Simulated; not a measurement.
Molecular dynamics, with input and output: HfH₃Cl₃O (part 1 of 3)

- system: HfH₃Cl₃O
- method: RKS PBE0-D4/def2-SVP

It belongs to a series of runs on one base structure; here: dynamics from the highest image of the converged band. Figures and captions count atoms from 1; the log counts them from 0 in places.

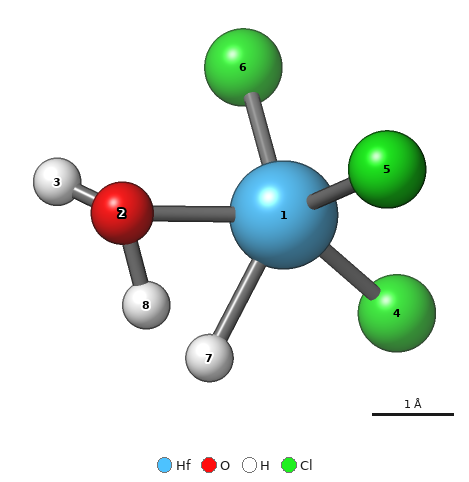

The input geometry (ball-and-stick view, seen at a tilt; atoms are numbered from 1 in the order of the input). Sticks mark near contacts. Bond lengths as drawn: Cl–Hf 2.33 to 2.35 Å, Hf–O 2.12 Å, H–Hf 2.00 Å and H–O 0.96 to 1.20 Å.

Input file
```yaml
crystal:
  periodic: [false, false, false]
  atoms:
    - { symbol: Hf, position_ang: [0.151438, -0.146331, 0.003119] }
    - { symbol: O, position_ang: [-0.462876, -0.579014, 1.98811] }
    - { symbol: H, position_ang: [-0.972237, -1.315688, 2.347215] }
    - { symbol: Cl, position_ang: [1.874613, -0.6308, -1.515661] }
    - { symbol: Cl, position_ang: [-0.363725, 2.113403, -0.256504] }
    - { symbol: Cl, position_ang: [-1.499515, -1.606772, -0.820687] }
    - { symbol: H, position_ang: [1.594383, -0.462597, 1.351537] }
    - { symbol: H, position_ang: [0.737619, -0.640102, 1.940669] }
basis:
  gaussian: { orbitals: def2-SVP }
hamiltonian:
  xc: pbe0
  dispersion: d4
md:
  timestep: 0.5
  n_steps: 200
  ensemble: nve
  temperature: 100.0
  initial_velocities: maxwell_boltzmann
  seed: 10721
```

Hardware: 2 threads of Intel Xeon (Granite Rapids), 32 GiB of memory available, shared host.

Command:
```bash
dft run input.yaml --threads 2 --pin off --max-ram 3072MiB --backend cpu --events-out ev --progress --plain --runs-dir out
```

Output
```
Engine: dft, x86_64-unknown-linux-gnu
Functional definition: PBE0
  parameter a = 0.25
  parameter kappa = 0.804
  parameter beta = 0.06672455060314922
  exchange = (1 - a)*pbe_x(kappa = kappa, mu = beta*pi^2/3) + a*exact_x
  correlation = pbe_c(beta = beta)
1166 factors; integrals over basis functions are off by at most 2.6e-4 eV
mean field evaluation 1: about -40944.5487 eV, gradient 4.7e1 eV
mean field evaluation 2: about -40930.2157 eV, gradient 9.7e1 eV
mean field evaluation 4: about -40948.7134 eV, gradient 2.6e0 eV
mean field evaluation 8: about -40948.7737 eV, gradient 2.2e-1 eV
mean field evaluation 16: about -40948.7739 eV, gradient 8.1e-5 eV
mean field -40948.77387675 eV, -1504.8396838946 hartree, gradient 8.1e-5 eV, S^2 0.000000; 0 other end points of the search recorded, 0 dependent functions left out
the calculation of the forces begins
reference -40948.77393563 eV, -1504.8396860587 hartree; 37, 37 occupied and 78, 78 virtual orbitals, 1166 factors
md step     0: t =     0.00 fs  T =   100.0 K  F+E_penalty+E_count = -40948.95550087 eV  E_kin = 0.077556 eV  conserved = -40948.87794487 eV  (27 SCF iters)
these checks for a lower state are left out or cut short: starts, cluster_reference, orbital_swaps, neighbouring_geometries, increment
1166 factors; integrals over basis functions are off by at most 2.6e-4 eV
mean field -40948.77215434 eV, -1504.8396205973 hartree, gradient 9.5e-6 eV, S^2 0.000000; 0 other end points of the search recorded, 0 dependent functions left out
the calculation of the forces begins
reference -40948.77221324 eV, -1504.8396227619 hartree; 37, 37 occupied and 78, 78 virtual orbitals, 1166 factors
md step     1: t =     0.50 fs  T =    97.9 K  F+E_penalty+E_count = -40948.95385492 eV  E_kin = 0.075952 eV  conserved = -40948.87790280 eV  (32 SCF iters)
[... from here on the SCF iterations and repeated set-up lines of each step are left out, up to the last step ...]
md step     2: t =     1.00 fs  T =    92.6 K  F+E_penalty+E_count = -40948.94961507 eV  E_kin = 0.071851 eV  conserved = -40948.87776415 eV  (32 SCF iters)
md step     3: t =     1.50 fs  T =    86.9 K  F+E_penalty+E_count = -40948.94496221 eV  E_kin = 0.067360 eV  conserved = -40948.87760244 eV  (32 SCF iters)
md step     4: t =     2.00 fs  T =    83.7 K  F+E_penalty+E_count = -40948.94239730 eV  E_kin = 0.064881 eV  conserved = -40948.87751618 eV  (33 SCF iters)
md step     5: t =     2.50 fs  T =    84.7 K  F+E_penalty+E_count = -40948.94325310 eV  E_kin = 0.065694 eV  conserved = -40948.87755934 eV  (32 SCF iters)
md step     6: t =     3.00 fs  T =    89.2 K  F+E_penalty+E_count = -40948.94688896 eV  E_kin = 0.069190 eV  conserved = -40948.87769865 eV  (31 SCF iters)
md step     7: t =     3.50 fs  T =    94.6 K  F+E_penalty+E_count = -40948.95118595 eV  E_kin = 0.073345 eV  conserved = -40948.87784138 eV  (31 SCF iters)
md step     8: t =     4.00 fs  T =    98.0 K  F+E_penalty+E_count = -40948.95394436 eV  E_kin = 0.076041 eV  conserved = -40948.87790323 eV  (31 SCF iters)
md step     9: t =     4.50 fs  T =    98.4 K  F+E_penalty+E_count = -40948.95417107 eV  E_kin = 0.076312 eV  conserved = -40948.87785936 eV  (31 SCF iters)
md step    10: t =     5.00 fs  T =    96.4 K  F+E_penalty+E_count = -40948.95250215 eV  E_kin = 0.074760 eV  conserved = -40948.87774244 eV  (31 SCF iters)
md step    11: t =     5.50 fs  T =    94.3 K  F+E_penalty+E_count = -40948.95073258 eV  E_kin = 0.073120 eV  conserved = -40948.87761292 eV  (31 SCF iters)
md step    12: t =     6.00 fs  T =    94.6 K  F+E_penalty+E_count = -40948.95088943 eV  E_kin = 0.073363 eV  conserved = -40948.87752675 eV  (31 SCF iters)
md step    13: t =     6.50 fs  T =    99.1 K  F+E_penalty+E_count = -40948.95434059 eV  E_kin = 0.076822 eV  conserved = -40948.87751840 eV  (31 SCF iters)
md step    14: t =     7.00 fs  T =   107.9 K  F+E_penalty+E_count = -40948.96124305 eV  E_kin = 0.083651 eV  conserved = -40948.87759239 eV  (31 SCF iters)
md step    15: t =     7.50 fs  T =   119.6 K  F+E_penalty+E_count = -40948.97046539 eV  E_kin = 0.092742 eV  conserved = -40948.87772358 eV  (31 SCF iters)
md step    16: t =     8.00 fs  T =   131.7 K  F+E_penalty+E_count = -40948.97999506 eV  E_kin = 0.102134 eV  conserved = -40948.87786122 eV  (31 SCF iters)
md step    17: t =     8.50 fs  T =   141.6 K  F+E_penalty+E_count = -40948.98774608 eV  E_kin = 0.109802 eV  conserved = -40948.87794379 eV  (27 SCF iters)
md step    18: t =     9.00 fs  T =   147.8 K  F+E_penalty+E_count = -40948.99252081 eV  E_kin = 0.114596 eV  conserved = -40948.87792522 eV  (31 SCF iters)
md step    19: t =     9.50 fs  T =   150.7 K  F+E_penalty+E_count = -40948.99469266 eV  E_kin = 0.116884 eV  conserved = -40948.87780897 eV  (31 SCF iters)
md step    20: t =    10.00 fs  T =   152.7 K  F+E_penalty+E_count = -40948.99611410 eV  E_kin = 0.118453 eV  conserved = -40948.87766103 eV  (31 SCF iters)
md step    21: t =    10.50 fs  T =   156.7 K  F+E_penalty+E_count = -40948.99908593 eV  E_kin = 0.121508 eV  conserved = -40948.87757759 eV  (31 SCF iters)
md step    22: t =    11.00 fs  T =   164.1 K  F+E_penalty+E_count = -40949.00490250 eV  E_kin = 0.127286 eV  conserved = -40948.87761690 eV  (31 SCF iters)
md step    23: t =    11.50 fs  T =   174.4 K  F+E_penalty+E_count = -40949.01297888 eV  E_kin = 0.135226 eV  conserved = -40948.87775283 eV  (31 SCF iters)
md step    24: t =    12.00 fs  T =   184.8 K  F+E_penalty+E_count = -40949.02123521 eV  E_kin = 0.143339 eV  conserved = -40948.87789642 eV  (31 SCF iters)
md step    25: t =    12.50 fs  T =   192.7 K  F+E_penalty+E_count = -40949.02743398 eV  E_kin = 0.149472 eV  conserved = -40948.87796188 eV  (31 SCF iters)
md step    26: t =    13.00 fs  T =   196.7 K  F+E_penalty+E_count = -40949.03049204 eV  E_kin = 0.152572 eV  conserved = -40948.87791962 eV  (31 SCF iters)
md step    27: t =    13.50 fs  T =   197.5 K  F+E_penalty+E_count = -40949.03097691 eV  E_kin = 0.153172 eV  conserved = -40948.87780525 eV  (31 SCF iters, 3 dispersion substeps)
md step    28: t =    14.00 fs  T =   197.3 K  F+E_penalty+E_count = -40949.03068928 eV  E_kin = 0.153019 eV  conserved = -40948.87767035 eV  (31 SCF iters, 3 dispersion substeps)
md step    29: t =    14.50 fs  T =   198.8 K  F+E_penalty+E_count = -40949.03174678 eV  E_kin = 0.154176 eV  conserved = -40948.87757056 eV  (32 SCF iters, 3 dispersion substeps)
md step    30: t =    15.00 fs  T =   203.9 K  F+E_penalty+E_count = -40949.03566139 eV  E_kin = 0.158122 eV  conserved = -40948.87753942 eV  (33 SCF iters, 3 dispersion substeps)
md step    31: t =    15.50 fs  T =   213.0 K  F+E_penalty+E_count = -40949.04277835 eV  E_kin = 0.165195 eV  conserved = -40948.87758336 eV  (32 SCF iters, 3 dispersion substeps)
md step    32: t =    16.00 fs  T =   225.1 K  F+E_penalty+E_count = -40949.05222720 eV  E_kin = 0.174547 eV  conserved = -40948.87768068 eV  (31 SCF iters, 3 dispersion substeps)
md step    33: t =    16.50 fs  T =   238.0 K  F+E_penalty+E_count = -40949.06235204 eV  E_kin = 0.184563 eV  conserved = -40948.87778892 eV  (33 SCF iters, 3 dispersion substeps)
md step    34: t =    17.00 fs  T =   249.6 K  F+E_penalty+E_count = -40949.07144010 eV  E_kin = 0.193584 eV  conserved = -40948.87785564 eV  (32 SCF iters, 3 dispersion substeps)
md step    35: t =    17.50 fs  T =   258.8 K  F+E_penalty+E_count = -40949.07852333 eV  E_kin = 0.200683 eV  conserved = -40948.87784052 eV  (28 SCF iters, 3 dispersion substeps)
md step    36: t =    18.00 fs  T =   265.9 K  F+E_penalty+E_count = -40949.08394191 eV  E_kin = 0.206200 eV  conserved = -40948.87774186 eV  (33 SCF iters, 3 dispersion substeps)
md step    37: t =    18.50 fs  T =   272.9 K  F+E_penalty+E_count = -40949.08929832 eV  E_kin = 0.211686 eV  conserved = -40948.87761262 eV  (31 SCF iters, 3 dispersion substeps)
md step    38: t =    19.00 fs  T =   282.5 K  F+E_penalty+E_count = -40949.09661136 eV  E_kin = 0.219073 eV  conserved = -40948.87753838 eV  (31 SCF iters, 3 dispersion substeps)
md step    39: t =    19.50 fs  T =   295.8 K  F+E_penalty+E_count = -40949.10702045 eV  E_kin = 0.229441 eV  conserved = -40948.87757959 eV  (31 SCF iters, 3 dispersion substeps)
md step    40: t =    20.00 fs  T =   312.2 K  F+E_penalty+E_count = -40949.11989058 eV  E_kin = 0.242167 eV  conserved = -40948.87772341 eV  (32 SCF iters, 3 dispersion substeps)
md step    41: t =    20.50 fs  T =   329.0 K  F+E_penalty+E_count = -40949.13302267 eV  E_kin = 0.255133 eV  conserved = -40948.87788948 eV  (31 SCF iters, 3 dispersion substeps)
md step    42: t =    21.00 fs  T =   342.8 K  F+E_penalty+E_count = -40949.14386414 eV  E_kin = 0.265875 eV  conserved = -40948.87798889 eV  (32 SCF iters, 3 dispersion substeps)
md step    43: t =    21.50 fs  T =   351.9 K  F+E_penalty+E_count = -40949.15086240 eV  E_kin = 0.272882 eV  conserved = -40948.87798037 eV  (32 SCF iters, 3 dispersion substeps)
md step    44: t =    22.00 fs  T =   356.2 K  F+E_penalty+E_count = -40949.15411945 eV  E_kin = 0.276236 eV  conserved = -40948.87788389 eV  (32 SCF iters, 3 dispersion substeps)
md step    45: t =    22.50 fs  T =   357.6 K  F+E_penalty+E_count = -40949.15511800 eV  E_kin = 0.277363 eV  conserved = -40948.87775536 eV  (32 SCF iters, 3 dispersion substeps)
md step    46: t =    23.00 fs  T =   358.7 K  F+E_penalty+E_count = -40949.15586894 eV  E_kin = 0.278216 eV  conserved = -40948.87765297 eV  (32 SCF iters, 3 dispersion substeps)
md step    47: t =    23.50 fs  T =   361.5 K  F+E_penalty+E_count = -40949.15799737 eV  E_kin = 0.280383 eV  conserved = -40948.87761425 eV  (31 SCF iters, 3 dispersion substeps)
md step    48: t =    24.00 fs  T =   366.8 K  F+E_penalty+E_count = -40949.16213519 eV  E_kin = 0.284487 eV  conserved = -40948.87764864 eV  (32 SCF iters, 3 dispersion substeps)
md step    49: t =    24.50 fs  T =   374.0 K  F+E_penalty+E_count = -40949.16776057 eV  E_kin = 0.290022 eV  conserved = -40948.87773851 eV  (32 SCF iters, 3 dispersion substeps)
md step    50: t =    25.00 fs  T =   381.2 K  F+E_penalty+E_count = -40949.17347479 eV  E_kin = 0.295630 eV  conserved = -40948.87784487 eV  (31 SCF iters, 3 dispersion substeps)
md step    51: t =    25.50 fs  T =   386.4 K  F+E_penalty+E_count = -40949.17762871 eV  E_kin = 0.299712 eV  conserved = -40948.87791625 eV  (32 SCF iters, 3 dispersion substeps)
md step    52: t =    26.00 fs  T =   388.4 K  F+E_penalty+E_count = -40949.17913410 eV  E_kin = 0.301227 eV  conserved = -40948.87790728 eV  (31 SCF iters, 3 dispersion substeps)
md step    53: t =    26.50 fs  T =   387.3 K  F+E_penalty+E_count = -40949.17815527 eV  E_kin = 0.300349 eV  conserved = -40948.87780578 eV  (29 SCF iters, 3 dispersion substeps)
md step    54: t =    27.00 fs  T =   385.0 K  F+E_penalty+E_count = -40949.17626325 eV  E_kin = 0.298609 eV  conserved = -40948.87765430 eV  (31 SCF iters, 3 dispersion substeps)
md step    55: t =    27.50 fs  T =   384.5 K  F+E_penalty+E_count = -40949.17575858 eV  E_kin = 0.298220 eV  conserved = -40948.87753815 eV  (31 SCF iters, 3 dispersion substeps)
md step    56: t =    28.00 fs  T =   387.9 K  F+E_penalty+E_count = -40949.17837529 eV  E_kin = 0.300844 eV  conserved = -40948.87753174 eV  (31 SCF iters, 3 dispersion substeps)
md step    57: t =    28.50 fs  T =   395.2 K  F+E_penalty+E_count = -40949.18417298 eV  E_kin = 0.306532 eV  conserved = -40948.87764097 eV  (31 SCF iters, 3 dispersion substeps)
md step    58: t =    29.00 fs  T =   404.4 K  F+E_penalty+E_count = -40949.19146152 eV  E_kin = 0.313666 eV  conserved = -40948.87779536 eV  (32 SCF iters, 3 dispersion substeps)
md step    59: t =    29.50 fs  T =   412.5 K  F+E_penalty+E_count = -40949.19785235 eV  E_kin = 0.319949 eV  conserved = -40948.87790345 eV  (31 SCF iters, 3 dispersion substeps)
md step    60: t =    30.00 fs  T =   417.4 K  F+E_penalty+E_count = -40949.20163826 eV  E_kin = 0.323721 eV  conserved = -40948.87791699 eV  (31 SCF iters, 3 dispersion substeps)
md step    61: t =    30.50 fs  T =   418.7 K  F+E_penalty+E_count = -40949.20255546 eV  E_kin = 0.324704 eV  conserved = -40948.87785097 eV  (32 SCF iters, 3 dispersion substeps)
md step    62: t =    31.00 fs  T =   417.6 K  F+E_penalty+E_count = -40949.20159748 eV  E_kin = 0.323840 eV  conserved = -40948.87775749 eV  (31 SCF iters, 3 dispersion substeps)
md step    63: t =    31.50 fs  T =   415.9 K  F+E_penalty+E_count = -40949.20023493 eV  E_kin = 0.322547 eV  conserved = -40948.87768824 eV  (32 SCF iters, 3 dispersion substeps)
md step    64: t =    32.00 fs  T =   415.1 K  F+E_penalty+E_count = -40949.19960980 eV  E_kin = 0.321939 eV  conserved = -40948.87767075 eV  (32 SCF iters, 3 dispersion substeps)
md step    65: t =    32.50 fs  T =   415.7 K  F+E_penalty+E_count = -40949.20007287 eV  E_kin = 0.322366 eV  conserved = -40948.87770709 eV  (32 SCF iters, 3 dispersion substeps)
md step    66: t =    33.00 fs  T =   416.9 K  F+E_penalty+E_count = -40949.20112510 eV  E_kin = 0.323345 eV  conserved = -40948.87778047 eV  (31 SCF iters, 3 dispersion substeps)
md step    67: t =    33.50 fs  T =   417.5 K  F+E_penalty+E_count = -40949.20167153 eV  E_kin = 0.323810 eV  conserved = -40948.87786195 eV  (32 SCF iters, 3 dispersion substeps)
md step    68: t =    34.00 fs  T =   415.9 K  F+E_penalty+E_count = -40949.20048208 eV  E_kin = 0.322566 eV  conserved = -40948.87791591 eV  (32 SCF iters, 3 dispersion substeps)
md step    69: t =    34.50 fs  T =   411.1 K  F+E_penalty+E_count = -40949.19675819 eV  E_kin = 0.318849 eV  conserved = -40948.87790936 eV  (32 SCF iters, 3 dispersion substeps)
md step    70: t =    35.00 fs  T =   403.3 K  F+E_penalty+E_count = -40949.19063423 eV  E_kin = 0.312803 eV  conserved = -40948.87783118 eV  (33 SCF iters, 3 dispersion substeps)
md step    71: t =    35.50 fs  T =   394.1 K  F+E_penalty+E_count = -40949.18332928 eV  E_kin = 0.305621 eV  conserved = -40948.87770838 eV  (31 SCF iters, 3 dispersion substeps)
md step    72: t =    36.00 fs  T =   385.7 K  F+E_penalty+E_count = -40949.17671358 eV  E_kin = 0.299111 eV  conserved = -40948.87760253 eV  (29 SCF iters, 3 dispersion substeps)
md step    73: t =    36.50 fs  T =   380.1 K  F+E_penalty+E_count = -40949.17237809 eV  E_kin = 0.294805 eV  conserved = -40948.87757338 eV  (32 SCF iters, 3 dispersion substeps)
md step    74: t =    37.00 fs  T =   377.9 K  F+E_penalty+E_count = -40949.17075382 eV  E_kin = 0.293120 eV  conserved = -40948.87763356 eV  (31 SCF iters, 3 dispersion substeps)
md step    75: t =    37.50 fs  T =   378.1 K  F+E_penalty+E_count = -40949.17093716 eV  E_kin = 0.293201 eV  conserved = -40948.87773660 eV  (31 SCF iters, 3 dispersion substeps)
md step    76: t =    38.00 fs  T =   378.5 K  F+E_penalty+E_count = -40949.17138541 eV  E_kin = 0.293572 eV  conserved = -40948.87781328 eV  (31 SCF iters, 3 dispersion substeps)
md step    77: t =    38.50 fs  T =   378.0 K  F+E_penalty+E_count = -40949.17095233 eV  E_kin = 0.293130 eV  conserved = -40948.87782215 eV  (31 SCF iters, 3 dispersion substeps)
md step    78: t =    39.00 fs  T =   376.2 K  F+E_penalty+E_count = -40949.16952055 eV  E_kin = 0.291750 eV  conserved = -40948.87777082 eV  (31 SCF iters, 3 dispersion substeps)
md step    79: t =    39.50 fs  T =   374.2 K  F+E_penalty+E_count = -40949.16790402 eV  E_kin = 0.290206 eV  conserved = -40948.87769851 eV  (31 SCF iters, 3 dispersion substeps)
md step    80: t =    40.00 fs  T =   373.4 K  F+E_penalty+E_count = -40949.16725726 eV  E_kin = 0.289612 eV  conserved = -40948.87764531 eV  (31 SCF iters, 3 dispersion substeps)
md step    81: t =    40.50 fs  T =   375.0 K  F+E_penalty+E_count = -40949.16844586 eV  E_kin = 0.290813 eV  conserved = -40948.87763325 eV  (32 SCF iters, 3 dispersion substeps)
md step    82: t =    41.00 fs  T =   379.1 K  F+E_penalty+E_count = -40949.17167656 eV  E_kin = 0.294011 eV  conserved = -40948.87766596 eV  (32 SCF iters, 3 dispersion substeps)
md step    83: t =    41.50 fs  T =   385.1 K  F+E_penalty+E_count = -40949.17642521 eV  E_kin = 0.298691 eV  conserved = -40948.87773386 eV  (32 SCF iters, 3 dispersion substeps)
md step    84: t =    42.00 fs  T =   391.7 K  F+E_penalty+E_count = -40949.18158567 eV  E_kin = 0.303767 eV  conserved = -40948.87781828 eV  (32 SCF iters, 3 dispersion substeps)
md step    85: t =    42.50 fs  T =   397.0 K  F+E_penalty+E_count = -40949.18577930 eV  E_kin = 0.307888 eV  conserved = -40948.87789151 eV  (31 SCF iters, 3 dispersion substeps)
md step    86: t =    43.00 fs  T =   399.6 K  F+E_penalty+E_count = -40949.18780314 eV  E_kin = 0.309881 eV  conserved = -40948.87792190 eV  (31 SCF iters, 3 dispersion substeps)
md step    87: t =    43.50 fs  T =   398.7 K  F+E_penalty+E_count = -40949.18712583 eV  E_kin = 0.309238 eV  conserved = -40948.87788764 eV  (32 SCF iters, 3 dispersion substeps)
md step    88: t =    44.00 fs  T =   395.1 K  F+E_penalty+E_count = -40949.18420374 eV  E_kin = 0.306406 eV  conserved = -40948.87779818 eV  (31 SCF iters, 3 dispersion substeps)
```

The PBE0-D4/def2-SVP dynamics run behind this (8 atoms in its input) took 8.9 min on 2 threads of Intel Xeon 6975P-C (Granite Rapids). The machine was shared, so the time is rough. The program was a development build.
